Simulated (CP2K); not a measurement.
# C3H5Cl (1-chloro-1-propene(Z)) at 3 levels

Aim: a comparison of 3 runs (PM3, GFN2-xTB, GFN1-xTB) of C3H5Cl (1-chloro-1-propene(Z)). 

Program for the calculation: CP2K 2026.2.

2 further runs of the same task are left out: 2 set aside as unsound or not needed.

### 1 Starting point

C3H5Cl: 9 atoms, total charge 0, spin state singlet. SMILES: `C/C=C\Cl`. The coordinates come from a GFN2-xTB relaxation.

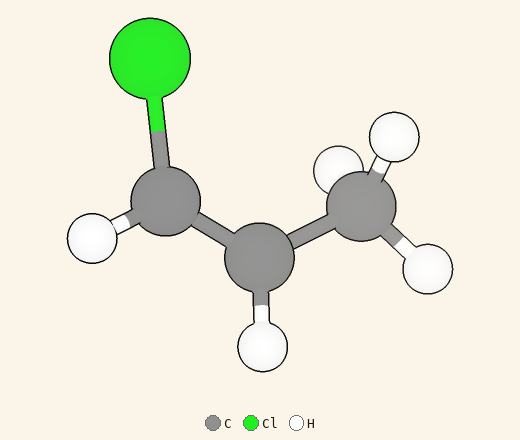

Viewed from a chosen angle; carbon grey, chlorine green, hydrogen white.

### 2 Energy and gradient at PM3 (run 1)

File mol.inp:

```
&GLOBAL
   PROJECT_NAME mol
   RUN_TYPE ENERGY_FORCE
   PRINT_LEVEL MEDIUM
&END GLOBAL

&FORCE_EVAL
   METHOD QUICKSTEP
   &DFT
      &QS
         METHOD PM3
         EPS_DEFAULT 1.0E-10
         &SE
            &COULOMB
               CUTOFF [angstrom] 50
               RC_RANGE [angstrom] 0
            &END COULOMB
            &EXCHANGE
               CUTOFF [angstrom] 50
               RC_RANGE [angstrom] 0
            &END EXCHANGE
         &END SE
      &END QS
      # no periodic images
      &POISSON
         PERIODIC NONE
         POISSON_SOLVER ANALYTIC
      &END POISSON
      &SCF
         SCF_GUESS ATOMIC
         EPS_SCF 1.0E-07
         MAX_SCF 150
         LEVEL_SHIFT 1
         &DIAGONALIZATION
            ALGORITHM STANDARD
         &END DIAGONALIZATION
         &MIXING
            METHOD DIRECT_P_MIXING
            ALPHA 0.4
         &END MIXING
      &END SCF
      # extra output
      &PRINT
         &MOMENTS
            PERIODIC F
            REFERENCE COM
            MAX_MOMENT 1
         &END MOMENTS
         &MO ON
            ENERGIES T
            OCCUPATION_NUMBERS T
            NDIGITS 6
            &EACH
               QS_SCF 0
            &END EACH
            ADD_LAST NUMERIC
         &END MO
         &HIRSHFELD OFF
         &END HIRSHFELD
      &END PRINT
   &END DFT
   # structure
   &SUBSYS
      # vacuum box
      &CELL
         ABC 19.5 19.6 18.7
         PERIODIC NONE
      &END CELL
      &COORD
         UNIT bohr
         C     -0.0640806     1.8098096    -1.1613501
         C      1.0970238    -0.3695548     0.2039581
         C     -0.2018605    -2.1471257     1.3862653
         Cl    -3.4585768    -2.1495257     1.4905026
         H     -1.3037787     1.1339302    -2.6593360
         H     -1.2178340     2.9251449     0.1286148
         H      1.3754939     3.0190831    -1.9822093
         H      3.1336383    -0.5017223     0.2261624
         H      0.6399746    -3.7200771     2.3674111
      &END COORD
      &TOPOLOGY
         &CENTER_COORDINATES
         &END CENTER_COORDINATES
      &END TOPOLOGY
   &END SUBSYS
   # extra output
   &PRINT
      &FORCES ON
      &END FORCES
   &END PRINT
&END FORCE_EVAL
```

Launch:

```console
OMP_NUM_THREADS=1 cp2k.psmp mol.inp > mol.out
```

Log:

```text
CP2K| version string:                                       CP2K version 2026.2
[...]
 GLOBAL| Method name                                                        CP2K
[...]
 GLOBAL| Run type                                                   ENERGY_FORCE
[...]
                             - Atoms:                                          9
[...]
                             - Spherical basis functions:                     21
[...]
 Number of electrons:                                                         24
[...]
     1 P_Mix/Diag. 0.40E+00    0.0     0.75943897       -21.6009257304 -2.16E+01
[...]
    41 DIIS/Diag.  0.23E-06    0.0     0.00000007       -27.5247263456 -5.90E-13
  *** SCF run converged in    41 steps ***
  Core-core repulsion energy [eV]:                           1424.64952799111256
  Core Hamiltonian energy [eV]:                             -1112.82855987392691
  Two-electron integral energy [eV]:                        -2121.61372450756653
  Electronic energy [eV]:                                   -2173.63542212771017
  Total energy [eV]:                                         -748.98589413659749
  Atomic reference energy [eV]:                               749.03668474167523
  Heat of formation [kcal/mol]:                                 1.17125927060604
[...]
 SE_DIPOLE| Moment [Debye]         -0.94941053      -0.30879564       0.22948305
 SE_DIPOLE| Derivative [a.u.]       0.00000000       0.00000000       0.00000000
 ENERGY| Total FORCE_EVAL ( QS ) energy [hartree]            -27.524726345592960
[...]
```

It took 1.8 s on 1 thread of AMD EPYC, shared host; peak memory 0.18 GiB.

### 3 A single-point energy at GFN2-xTB (run 2)

File molecule.xyz:

```xyz
9

C     -0.033910     0.957710    -0.614560
C      0.580520    -0.195560     0.107930
C     -0.106820    -1.136210     0.733580
Cl    -1.830200    -1.137480     0.788740
H     -0.689930     0.600050    -1.407260
H     -0.644450     1.547920     0.068060
H      0.727880     1.597630    -1.048940
H      1.658250    -0.265500     0.119680
H      0.338660    -1.968580     1.252780
```

File gas.inp:

```
&GLOBAL
 PROJECT_NAME gas
 RUN_TYPE ENERGY
 PRINT_LEVEL MEDIUM
&END
&FORCE_EVAL
 METHOD Quickstep
 &DFT
  ! Quickstep
  &QS
   METHOD XTB
   EPS_DEFAULT 1.0E-10
   &XTB
    GFN_TYPE TBLITE
    &TBLITE
     METHOD GFN2
    &END
    CHECK_ATOMIC_CHARGES F
   &END
  &END
  ! cluster boundary conditions
  &POISSON
   PERIODIC NONE
   POISSON_SOLVER ANALYTIC
  &END
  &SCF
   SCF_GUESS ATOMIC
   EPS_SCF 1.0E-06
   MAX_SCF 150
   ADDED_MOS 4
   &DIAGONALIZATION
    ALGORITHM STANDARD
   &END
   &MIXING
    METHOD DIRECT_P_MIXING
    ALPHA 0.4
   &END
   &SMEAR ON
    METHOD FERMI_DIRAC
    ELECTRONIC_TEMPERATURE [K] 300
   &END
  &END
  &PRINT
   &MOMENTS
    PERIODIC F
    REFERENCE COM
    MAX_MOMENT 1
   &END
   &MO ON
    ENERGIES T
    OCCUPATION_NUMBERS T
    NDIGITS 6
    &EACH
     QS_SCF 0
    &END
    ADD_LAST NUMERIC
   &END
   &HIRSHFELD OFF
   &END
  &END
 &END
 ! structure
 &SUBSYS
  ! vacuum box
  &CELL
   ABC 15.5 15.6 14.7
   PERIODIC NONE
  &END
  &TOPOLOGY
   COORD_FILE_NAME molecule.xyz
   COORD_FILE_FORMAT XYZ
   &CENTER_COORDINATES
   &END
  &END
 &END
&END
```

Launch:

```console
OMP_NUM_THREADS=1 cp2k.psmp -i gas.inp -o gas.out
```

Log:

```text
CP2K| version string:                                       CP2K version 2026.2
[...]
 GLOBAL| Method name                                                        CP2K
[...]
 GLOBAL| Run type                                                         ENERGY
[...]
                             - Atoms:                                          9
[...]
                             - Spherical basis functions:                     26
[...]
 Number of electrons:                                                         24
[...]
  *** SCF run converged in    14 steps ***
[...]
  Fermi energy:                                                -0.25465686639080
[...]
 TB_DIPOLE| Moment [Debye]          1.72514995       0.68642590      -0.49591707
 TB_DIPOLE| Derivative [a.u.]       0.00000000       0.00000000       0.00000000
[...]
 ENERGY| Total FORCE_EVAL ( QS ) energy [hartree]            -13.491553928732646
[...]
```

Wall time 1.5 s (1 thread of AMD EPYC, shared host); peak memory 0.18 GiB.

### 4 Energy and gradient at GFN1-xTB (run 3)

molecule.xyz is that of step 3.

File calc.inp:

```
&GLOBAL
  PROJECT calc
  RUN_TYPE ENERGY_FORCE
  PRINT_LEVEL MEDIUM
&END GLOBAL

&FORCE_EVAL
  METHOD Quickstep
  &DFT
    # Quickstep
    &QS
      METHOD XTB
      EPS_DEFAULT 1.0E-10
      &XTB
        GFN_TYPE 1
        CHECK_ATOMIC_CHARGES F
      &END XTB
    &END QS
    &POISSON
      PERIODIC NONE
      POISSON_SOLVER ANALYTIC
    &END POISSON
    &SCF
      SCF_GUESS ATOMIC
      EPS_SCF 1.0E-07
      MAX_SCF 100
      ADDED_MOS 2
      &DIAGONALIZATION
        ALGORITHM STANDARD
      &END DIAGONALIZATION
      &MIXING
        METHOD DIRECT_P_MIXING
        ALPHA 0.4
      &END MIXING
      &SMEAR ON
        METHOD FERMI_DIRAC
        ELECTRONIC_TEMPERATURE [K] 300
      &END SMEAR
    &END SCF
    &PRINT
      &MOMENTS
        PERIODIC F
        REFERENCE COM
        MAX_MOMENT 1
      &END MOMENTS
      &MO ON
        ENERGIES T
        OCCUPATION_NUMBERS T
        NDIGITS 6
        &EACH
          QS_SCF 0
        &END EACH
        ADD_LAST NUMERIC
      &END MO
      &HIRSHFELD OFF
      &END HIRSHFELD
    &END PRINT
  &END DFT
  &SUBSYS
    # vacuum box
    &CELL
      ABC 19.5 19.6 18.7
      PERIODIC NONE
    &END CELL
    &TOPOLOGY
      COORD_FILE_NAME molecule.xyz
      COORD_FILE_FORMAT XYZ
      &CENTER_COORDINATES
      &END CENTER_COORDINATES
    &END TOPOLOGY
  &END SUBSYS
  # extra output
  &PRINT
    &FORCES ON
    &END FORCES
  &END PRINT
&END FORCE_EVAL
```

Launch:

```console
OMP_NUM_THREADS=1 cp2k.psmp -i calc.inp > calc.out 2>&1
```

Log:

```text
CP2K| version string:                                       CP2K version 2026.2
[...]
 GLOBAL| Method name                                                        CP2K
[...]
 GLOBAL| Run type                                                   ENERGY_FORCE
[...]
                             - Atoms:                                          9
[...]
                             - Spherical basis functions:                     31
[...]
 Number of electrons:                                                         24
[...]
     1 P_Mix/Diag. 0.40E+00    0.0     0.16015593       -13.2574544789 -1.33E+01
[...]
    12 DIIS/Diag.  0.37E-07    0.0     0.00000003       -13.2615420971 -3.55E-15
  *** SCF run converged in    12 steps ***
[...]
 ENERGY| Total FORCE_EVAL ( QS ) energy [hartree]            -13.261542097148567
 FORCES| Atomic forces [hartree/bohr]
 FORCES|   Atom     x               y               z               |f|
 FORCES|      1 -1.67267054E-03  1.20692380E-03 -5.04341868E-04   2.12340587E-03
 FORCES|      2  1.90468048E-03 -3.94034625E-03  2.42354168E-03   5.00276829E-03
 FORCES|      3 -5.13687701E-03  1.08332300E-03 -5.95019009E-04   5.28347819E-03
 FORCES|      4 -1.38540310E-03  9.90969383E-05 -3.79160314E-05   1.38946018E-03
 FORCES|      5 -1.05753791E-03 -4.24866558E-04 -1.73595811E-03   2.07664359E-03
 FORCES|      6 -9.38595462E-04  1.39417975E-03  1.06188712E-03   1.98803996E-03
 FORCES|      7  1.37749051E-03  1.20308580E-03 -8.35676036E-04   2.01078343E-03
 FORCES|      8  3.90480317E-03  8.83835226E-04 -7.23697032E-04   4.06846285E-03
 FORCES|      9  3.00410986E-03 -1.50523172E-03  9.47179289E-04   3.49106676E-03
 FORCES| Sum     3.22224886E-16 -3.68628739E-17 -4.18502039E-16
 FORCES| Total atomic force                                       5.29463601E-16
[...]
```

Wall time 1.8 s (1 thread of AMD EPYC, shared host); peak memory 0.19 GiB.

### 5 The series

```csv
run,level,task,SCF convergence threshold,energy (Eh),dipole moment (D),HOMO energy (eV),LUMO energy (eV),wall time
1,PM3,gradient,1e-07,-27.524726,1.02,-9.71,0.71,1.8 s
2,GFN2-xTB,energy,1e-06,-13.491554,1.92,-10.72,-6.03,1.5 s
3,GFN1-xTB,gradient,1e-07,-13.261542,1.24,-11.56,-6.79,1.8 s
```

### 6 What came out

| quantity | value |
| --- | --- |
| run 3: total energy | -13.26154 Eh |
| run 3: dipole moment (from atomic charges alone) | 1.24 D |
| run 3: HOMO energy | -11.56 eV |
| run 3: LUMO energy | -6.79 eV |
| run 3: HOMO–LUMO gap | 4.77 eV |
| run 3: dispersion energy | -7.27 kJ/mol |
| run 3: largest force on an atom | 0.272 eV/Å |

What this shows: The dipole moment (its size) runs from 1.02 D (PM3) to 1.92 D (GFN2-xTB). Some of these are taken from atomic charges alone. The HOMO–LUMO gap runs from 4.69 eV (GFN2-xTB) to 10.42 eV (PM3). Force-field and semi-empirical energies have zeros of their own, so their totals don't compare. All runs together took 5.1 s, the longest 1.8 s.
